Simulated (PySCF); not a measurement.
## Geometry relaxation of C$_{2}$H$_{3}$B (part 1 of 2)

System: C$_{2}$H$_{3}$B.
Method: RKS PBE-D4/def2-SVP, density fitting (PySCF 2.14.0).

The run did not end well.

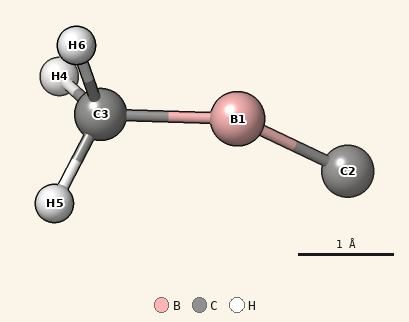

*The starting structure (ball-and-stick view, seen at a tilt; atoms are numbered from 1 in the order of the input).*

Bond lengths as drawn: B–C 1.40 to 1.44 Å and C–H 1.09 to 1.11 Å.

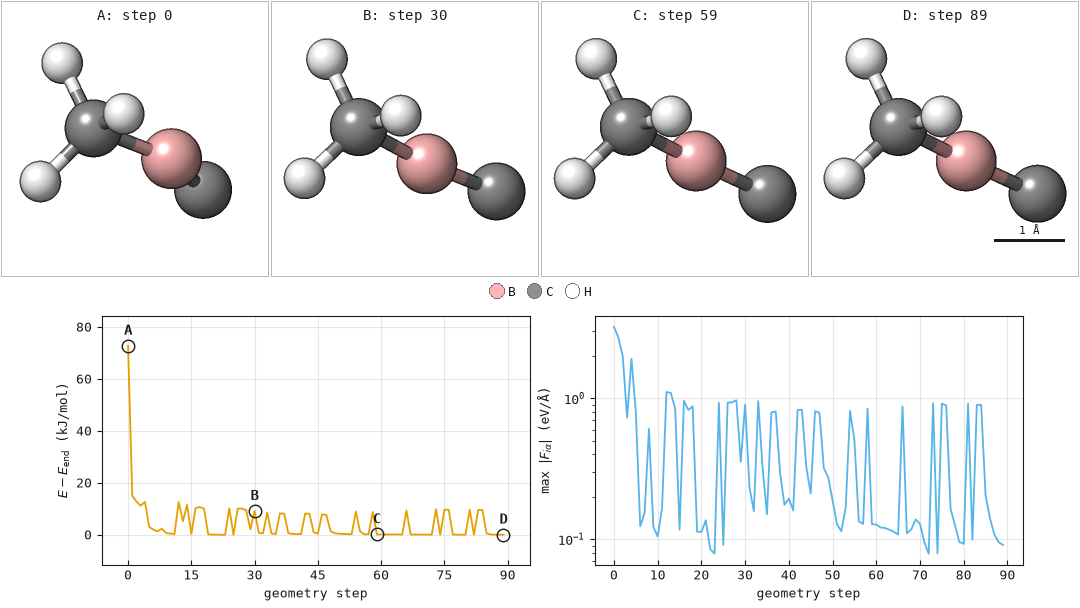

*Frames of the relaxation (ball-and-stick view, seen at a tilt) above the curves, on which the letters mark them (steps are counted from 0).*

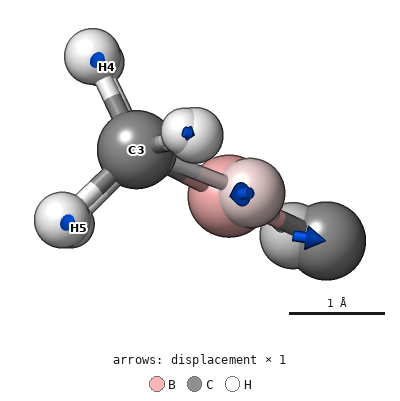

*Start (faint) and end (solid) with the displacements as blue arrows, at true length (ball-and-stick view, seen at a tilt). The two geometries are laid on each other by the best rigid fit.*

The relaxation stopped without meeting its thresholds, so the last structure isn't shown to be converged. After 89 geometry steps the energy has fallen by 72.7 kJ/mol. Largest force component: 3.2 eV/Å at the start, 0.091 eV/Å at the end. The atom that moves furthest after the best rigid fit is C2 (0.36 Å). By element the largest moves are C 0.36 Å, B 0.34 Å, H 0.16 Å. Distances before and after: B1–C2 1.401 → 1.486 Å, B1–C3 1.441 → 1.524 Å, C3–H4 1.094 → 1.109 Å, C3–H6 1.106 → 1.118 Å. Among the angles that change: C2–B1–C3 146.9° → 176.0°. (Atoms are counted from 1 in the order of the input.)

These pictures come from the run below.

### Input file
```python
import json, numpy as np
from pyscf import gto, scf, dft, mp, cc
EV, BOHR = 27.211386245988, 0.529177210903
mol = gto.M(atom="""
B -0.818527 -0.454352 -0.237988
C -1.284700 -1.643598 -0.813182
C 0.326080 0.324908 0.162505
H 0.919875 -0.118727 0.967509
H 0.968334 0.646808 -0.662907
H -0.109327 1.250511 0.583465
""", basis="def2-svp", charge=0, spin=0, max_memory=4335, verbose=0)
def mean_field(mol, dm=None):
    mf = dft.RKS(mol, xc="pbe").density_fit()
    mf.conv_tol = 1e-9; mf.grids.level = 4
    mf.kernel(dm0=dm)
    if not mf.converged: mf = mf.newton().run(mf.mo_coeff, mf.mo_occ)
    assert mf.converged
    return mf
def d4(mol):
    from pyscf.dispersion.dftd4 import DFTD4Dispersion
    real = gto.M(atom=[(mol.atom_pure_symbol(i), mol.atom_coord(i)) for i in range(6)], unit='B', charge=mol.charge, spin=None, basis='def2-svp', verbose=0)
    r = DFTD4Dispersion(real, xc="pbe", atm=True).get_dispersion(grad=True); return r["energy"], r["gradient"]
def energy_and_gradient(mol, dm=None):
    mf = mean_field(mol, dm); e, g = d4(mol)
    return mf, (mf.e_tot + e) * EV, (mf.nuc_grad_method().kernel()[:6] + g) * EV / BOHR
out = {}
# rational-function steps on a BFGS-updated Hessian; the first Hessian (eV/A^2) comes from GFN2-xTB
H = np.load("h0.npy"); x = mol.atom_coords(unit="A").ravel(); dm = old = None; trust = 0.2; steps = []
for it in range(90):
    mol.set_geom_(x.reshape(-1, 3), unit="A"); mf, e, g = energy_and_gradient(mol, dm); g = g.ravel(); dm = mf.make_rdm1()
    print(f"relax step {it + 1}: E = {e:.6f} eV, largest force component {abs(g).max():.4f} eV/A", flush=True); steps.append([e, x.reshape(-1, 3).tolist(), (-g).reshape(-1, 3).tolist()])
    if abs(g).max() < 0.03: out['converged'] = True; break
    if old is not None:
        s, z = x - old[0], g - old[1]
        if s @ z > 1e-8: H = H + np.outer(z, z) / (s @ z) - np.outer(H @ s, H @ s) / (s @ H @ s)
        trust = max(0.03, trust / 2) if e > old[2] + 1e-4 else min(0.35, trust * 1.3)
    w, V = np.linalg.eigh(H); w = np.maximum(abs(w), 0.08); f = V.T @ g; M = np.diag(np.append(w, 0.0)); M[-1, :-1] = M[:-1, -1] = f
    dx = V @ (-f / (w - np.linalg.eigvalsh(M)[0])); big = np.linalg.norm(dx.reshape(-1, 3), axis=1).max(); dx *= min(1, trust / big)
    old = (x, g, e); x = x + dx
out.update(energy=e, forces=steps[-1][2], positions=steps[-1][1], steps=steps)
out['s2'] = mf.spin_square()[0]; out['nelec'] = mol.nelec
print(f"Total energy {out['energy']:.6f} eV, <S^2> {out['s2']:.4f}")
json.dump(out, open("out.json", "w"), default=float)
```

Launched with:
```bash
OMP_NUM_THREADS=2 python run.py
```

### Output
```
-2786.250537 eV, largest force component 0.1531 eV/A
relax step 9: E = -2786.240190 eV, largest force component 0.6083 eV/A
relax step 10: E = -2786.257201 eV, largest force component 0.1228 eV/A
relax step 11: E = -2786.259361 eV, largest force component 0.1047 eV/A
relax step 12: E = -2786.261921 eV, largest force component 0.1668 eV/A
relax step 13: E = -2786.133594 eV, largest force component 1.1099 eV/A
relax step 14: E = -2786.210369 eV, largest force component 1.0935 eV/A
relax step 15: E = -2786.145057 eV, largest force component 0.8464 eV/A
relax step 16: E = -2786.261313 eV, largest force component 0.1172 eV/A
relax step 17: E = -2786.158191 eV, largest force component 0.9607 eV/A
relax step 18: E = -2786.153776 eV, largest force component 0.8271 eV/A
relax step 19: E = -2786.159673 eV, largest force component 0.8784 eV/A
relax step 20: E = -2786.262817 eV, largest force component 0.1136 eV/A
relax step 21: E = -2786.263679 eV, largest force component 0.1127 eV/A
relax step 22: E = -2786.263730 eV, largest force component 0.1364 eV/A
relax step 23: E = -2786.264380 eV, largest force component 0.0854 eV/A
relax step 24: E = -2786.264552 eV, largest force component 0.0790 eV/A
relax step 25: E = -2786.159029 eV, largest force component 0.9301 eV/A
relax step 26: E = -2786.264596 eV, largest force component 0.0910 eV/A
relax step 27: E = -2786.159852 eV, largest force component 0.9343 eV/A
relax step 28: E = -2786.159917 eV, largest force component 0.9355 eV/A
relax step 29: E = -2786.166060 eV, largest force component 0.9709 eV/A
relax step 30: E = -2786.242875 eV, largest force component 0.3540 eV/A
relax step 31: E = -2786.169628 eV, largest force component 0.9024 eV/A
relax step 32: E = -2786.256599 eV, largest force component 0.2327 eV/A
relax step 33: E = -2786.258762 eV, largest force component 0.1585 eV/A
relax step 34: E = -2786.175705 eV, largest force component 0.9550 eV/A
relax step 35: E = -2786.259681 eV, largest force component 0.3192 eV/A
relax step 36: E = -2786.261585 eV, largest force component 0.1504 eV/A
relax step 37: E = -2786.179351 eV, largest force component 0.7956 eV/A
relax step 38: E = -2786.180046 eV, largest force component 0.8089 eV/A
relax step 39: E = -2786.258302 eV, largest force component 0.2938 eV/A
relax step 40: E = -2786.260969 eV, largest force component 0.1756 eV/A
relax step 41: E = -2786.261543 eV, largest force component 0.1945 eV/A
relax step 42: E = -2786.261722 eV, largest force component 0.1603 eV/A
relax step 43: E = -2786.179430 eV, largest force component 0.8286 eV/A
relax step 44: E = -2786.180510 eV, largest force component 0.8306 eV/A
relax step 45: E = -2786.254183 eV, largest force component 0.3237 eV/A
relax step 46: E = -2786.260245 eV, largest force component 0.2113 eV/A
relax step 47: E = -2786.182853 eV, largest force component 0.8124 eV/A
relax step 48: E = -2786.185380 eV, largest force component 0.7899 eV/A
relax step 49: E = -2786.249952 eV, largest force component 0.3199 eV/A
relax step 50: E = -2786.258031 eV, largest force component 0.2756 eV/A
relax step 51: E = -2786.260317 eV, largest force component 0.1892 eV/A
relax step 52: E = -2786.260873 eV, largest force component 0.1282 eV/A
relax step 53: E = -2786.261454 eV, largest force component 0.1142 eV/A
relax step 54: E = -2786.262196 eV, largest force component 0.1673 eV/A
relax step 55: E = -2786.171656 eV, largest force component 0.8141 eV/A
relax step 56: E = -2786.250967 eV, largest force component 0.5065 eV/A
relax step 57: E = -2786.262584 eV, largest force component 0.1342 eV/A
relax step 58: E = -2786.262746 eV, largest force component 0.1286 eV/A
relax step 59: E = -2786.173314 eV, largest force component 0.8443 eV/A
relax step 60: E = -2786.262824 eV, largest force component 0.1283 eV/A
relax step 61: E = -2786.262868 eV, largest force component 0.1273 eV/A
relax step 62: E = -2786.263020 eV, largest force component 0.1212 eV/A
relax step 63: E = -2786.263038 eV, largest force component 0.1203 eV/A
relax step 64: E = -2786.263091 eV, largest force component 0.1168 eV/A
relax step 65: E = -2786.263136 eV, largest force component 0.1131 eV/A
relax step 66: E = -2786.263226 eV, largest force component 0.1080 eV/A
relax step 67: E = -2786.167954 eV, largest force component 0.8773 eV/A
relax step 68: E = -2786.263344 eV, largest force component 0.1103 eV/A
relax step 69: E = -2786.263398 eV, largest force component 0.1172 eV/A
relax step 70: E = -2786.263534 eV, largest force component 0.1385 eV/A
relax step 71: E = -2786.263593 eV, largest force component 0.1286 eV/A
relax step 72: E = -2786.263816 eV, largest force component 0.0954 eV/A
relax step 73: E = -2786.263953 eV, largest force component 0.0790 eV/A
relax step 74: E = -2786.162329 eV, largest force component 0.9257 eV/A
relax step 75: E = -2786.264074 eV, largest force component 0.0795 eV/A
relax step 76: E = -2786.164265 eV, largest force component 0.9176 eV/A
relax step 77: E = -2786.164468 eV, largest force component 0.8901 eV/A
relax step 78: E = -2786.263633 eV, largest force component 0.1642 eV/A
relax step 79: E = -2786.263949 eV, largest force component 0.1261 eV/A
relax step 80: E = -2786.264021 eV, largest force component 0.0959 eV/A
relax step 81: E = -2786.264045 eV, largest force component 0.0927 eV/A
relax step 82: E = -2786.164362 eV, largest force component 0.9158 eV/A
relax step 83: E = -2786.264060 eV, largest force component 0.0996 eV/A
relax step 84: E = -2786.165028 eV, largest force component 0.8985 eV/A
relax step 85: E = -2786.165087 eV, largest force component 0.8982 eV/A
relax step 86: E = -2786.258860 eV, largest force component 0.2044 eV/A
relax step 87: E = -2786.263271 eV, largest force component 0.1414 eV/A
relax step 88: E = -2786.263755 eV, largest force component 0.1083 eV/A
relax step 89: E = -2786.263861 eV, largest force component 0.0955 eV/A
relax step 90: E = -2786.263968 eV, largest force component 0.0911 eV/A
Total energy -2786.263968 eV, <S^2> 0.0000
```

### Trajectory as extended XYZ (Å, eV, eV/Å), 34 of the 90 frames kept, from step=1 to step=90
```
6
Properties=species:S:1:pos:R:3:forces:R:3 step=1 energy=-2785.51013
B    -0.8185   -0.4544   -0.2380    0.5978   0.1473   0.0901
C    -1.2847   -1.6436   -0.8132   -2.1871  -3.2185  -1.5825
C     0.3261    0.3249    0.1625    0.1681   3.1934   1.5024
H     0.9199   -0.1187    0.9675    0.4351  -0.5290   0.1668
H     0.9683    0.6468   -0.6629    0.4571  -0.2236  -0.4934
H    -0.1093    1.2505    0.5835    0.5291   0.6303   0.3167
6
Properties=species:S:1:pos:R:3:forces:R:3 step=4 energy=-2786.14839
B    -0.6693   -0.6335   -0.3181   -0.3619  -0.1207  -0.0574
C    -1.3642   -1.8215   -0.8993    0.0632   0.2233   0.1103
C     0.2813    0.4381    0.2152    0.7317  -0.5004  -0.2619
H     0.9336   -0.0443    0.9797   -0.2017   0.2208   0.3075
H     0.9825    0.6972   -0.6126   -0.1866   0.3842  -0.0113
H    -0.1621    1.3696    0.6342   -0.0446  -0.2071  -0.0872
6
Properties=species:S:1:pos:R:3:forces:R:3 step=6 energy=-2786.23285
B    -0.6679   -0.6181   -0.3161   -0.5349  -0.8006  -0.3632
C    -1.4158   -1.7869   -0.8766    0.1546   0.4154   0.1893
C     0.3485    0.3745    0.1847    0.1943   0.3926   0.2056
H     0.9452    0.0053    1.0380    0.1240  -0.0606   0.1375
H     1.0027    0.7722   -0.6096    0.1710   0.0888  -0.1492
H    -0.2104    1.2590    0.5784   -0.1090  -0.0357  -0.0200
6
Properties=species:S:1:pos:R:3:forces:R:3 step=9 energy=-2786.24019
B    -0.6517   -0.6390   -0.2992   -0.3940  -0.5995  -0.4955
C    -1.6149   -1.6570   -0.8677    0.5143   0.6083   0.3866
C     0.4184    0.3365    0.1739   -0.0450   0.1231  -0.0375
H     1.0304   -0.0202    1.0285    0.0811   0.0205  -0.0913
H     1.0311    0.8217   -0.6253   -0.0930  -0.2260   0.1846
H    -0.2104    1.1654    0.5897   -0.0634   0.0736   0.0531
6
Properties=species:S:1:pos:R:3:forces:R:3 step=12 energy=-2786.26192
B    -0.6106   -0.6698   -0.3346    0.0068  -0.1025  -0.0096
C    -1.5576   -1.7088   -0.8348    0.1065   0.1668   0.0686
C     0.3944    0.3602    0.1777   -0.0843  -0.0421  -0.0035
H     0.9971    0.0329    1.0520   -0.0473   0.0007  -0.0347
H     1.0440    0.8019   -0.6060   -0.0099   0.0110  -0.0024
H    -0.2587    1.1952    0.5472    0.0281  -0.0339  -0.0184
6
Properties=species:S:1:pos:R:3:forces:R:3 step=14 energy=-2786.21037
B    -0.4443   -0.7895   -0.3857   -1.0935  -0.3022  -0.4137
C    -1.6464   -1.5809   -0.8832    1.0588   0.5633   0.4298
C     0.4017    0.3481    0.1938    0.1496   0.3241  -0.7369
H     1.0371    0.0351    1.0333    0.2318  -0.0536   0.3204
H     1.0089    0.9251   -0.5713   -0.3917  -0.3903   0.4673
H    -0.3409    1.0775    0.6171    0.0450  -0.1414  -0.0668
6
Properties=species:S:1:pos:R:3:forces:R:3 step=17 energy=-2786.15819
B    -0.5881   -0.6899   -0.3318    0.2981  -0.4001  -0.1748
C    -1.5507   -1.7000   -0.8394   -0.0753  -0.0739  -0.0347
C     0.3844    0.3629    0.1804   -0.9607   0.8340   0.3526
H     0.9944    0.0385    1.0491    0.1840  -0.2059  -0.1672
H     1.0331    0.8020   -0.6053    0.2030  -0.2647  -0.0512
H    -0.2685    1.1940    0.5463    0.3509   0.1106   0.0753
6
Properties=species:S:1:pos:R:3:forces:R:3 step=20 energy=-2786.26282
B    -0.5802   -0.6947   -0.3426    0.0109  -0.0104   0.1136
C    -1.5632   -1.7174   -0.7863   -0.0148   0.0197  -0.0328
C     0.3859    0.3662    0.1724    0.0914  -0.0485  -0.0428
H     0.9945    0.0519    1.0485   -0.0654   0.0153  -0.0419
H     1.0349    0.7975   -0.6183   -0.0014   0.0434   0.0145
H    -0.2677    1.2035    0.5267   -0.0208  -0.0194  -0.0104
```

Run time: the PySCF run behind this (6 atoms in its input) lasted 22 min of wall time on 2 threads of AMD EPYC 7B13. The host was shared, so the time is rough.
